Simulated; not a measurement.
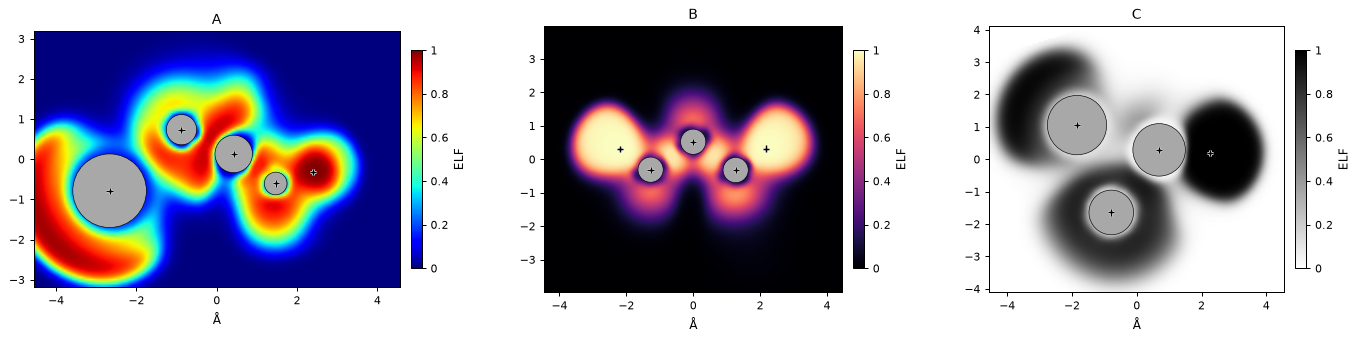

The electron localisation function of 3 systems, each on a plane through atoms (crosses mark nuclei in the plane; grey discs cover the cores).

These are results of an electronic-structure code, isolated molecule in a Gaussian basis; Kohn-Sham density functional theory, functional PBE0, not measurements.

System 1: C3H7In (SMILES CC[CH2][In]), the plane of atoms C2, C3 and H7. Geometry: PBE0-D3(BJ)/def2-SVP; core potentials replace the inner electrons of In.

```xyz
11

C    -0.6053    0.2040    1.0883
C     0.0012   -0.9600    0.3086
C    -0.3152   -0.9092   -1.1804
In    0.1384    2.2570    0.4477
H    -0.3940    0.1048    2.1702
H    -1.4038   -0.9069   -1.3537
H     0.1072   -1.7669   -1.7268
H     0.0875    0.0059   -1.6519
H     1.0995   -0.9759    0.4401
H    -1.7091    0.1903    0.9961
H    -0.3449   -1.9336    0.7067
```

System 2: AlGaH4Se, the plane of atoms Ga2, Al1 and Se3. Geometry: r2SCAN-D4/def2-SVP.

```
atom    x (Å)    y (Å)    z (Å)
  Al   0.6549  -1.4378  -1.0619
  Ga   2.1263   0.6539  -0.3750
  Se  -0.7388   0.5370  -0.7940
   H   1.8873  -0.6708  -1.8944
   H   0.1003  -2.8641  -1.4594
   H   1.4774  -1.1175   0.3637
   H  -0.7027   0.9262  -2.2131
```

System 3: CH3BGaO (charge +1), the plane of atoms C1, B2 and O4. Geometry: B3LYP-D3(BJ)/def2-SVP.

```yaml
atoms:
  - { symbol: C, position_ang: [-0.0192, 1.3310, -1.1660] }
  - { symbol: B, position_ang: [-0.3212, 2.6435, -0.6730] }
  - { symbol: Ga, position_ang: [1.2552, 0.0026, 0.2924] }
  - { symbol: O, position_ang: [-0.4722, 3.7485, -0.0499] }
  - { symbol: H, position_ang: [-0.9518, 4.5345, -0.3583] }
  - { symbol: H, position_ang: [0.6501, 1.3047, -2.0411] }
  - { symbol: H, position_ang: [-0.8891, 0.6642, -1.2795] }
```

> Which map belongs to which system?

Panel A is system 3, CH3BGaO: the plane holds C, B, Ga, O and H. B–O (1.28 Å): the ELF peaks at about 0.85 between the atoms, as expected for a polar covalent bond. Panel B is system 1, C3H7In: the plane holds C and H. C–C (1.52 Å): the ELF peaks at about 0.95 between the atoms, as expected for a shared electron pair. Panel C is system 2, AlGaH4Se: the plane holds Al, Ga, Se and H. Al–Se (2.43 Å): the ELF peaks at about 0.90 between the atoms (a shared but strongly polarised pair).

Cost: 3 timed runs behind this (inputs of 7 to 11 atoms) took 3.9 to 6.9 s of wall time each, on 2 threads of Arm Neoverse V2. Launch command: `dft run input.yaml --threads 2 --pin off --max-ram 4350MiB --events-out events.jsonl --progress --plain --runs-dir runs`. The hosts were shared, and the program was a development build.
